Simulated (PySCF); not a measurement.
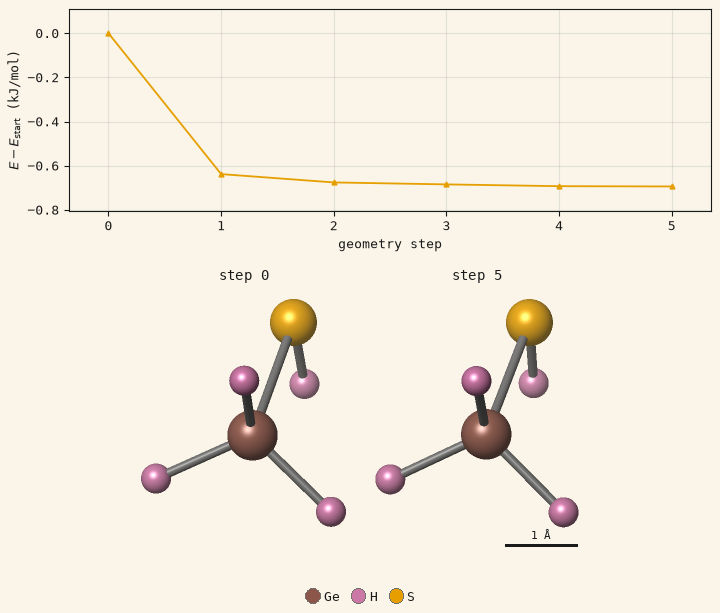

First and last geometry of a relaxation of GeH4S, with the history of the run. Style: ball-and-stick. Shown from a free direction.

It is one of the separated products of a reaction.

All numbers below come from PySCF, RKS PBE0-D4/def2-TZVP, density fitting. 

Q: What do the curves and the structures tell?

A: It converged. The atom that moves furthest after the best rigid fit is an H atom (0.055 Å). By element the largest moves are H 0.055 Å, S 0.043 Å, Ge 0.025 Å. Among the contacts that change: Ge–S 2.245 → 2.224 Å. The energy falls by 0.69 kJ/mol in 5 geometry steps. The run took 19 s on 4 threads of Arm Neoverse V2, with other jobs on the host.
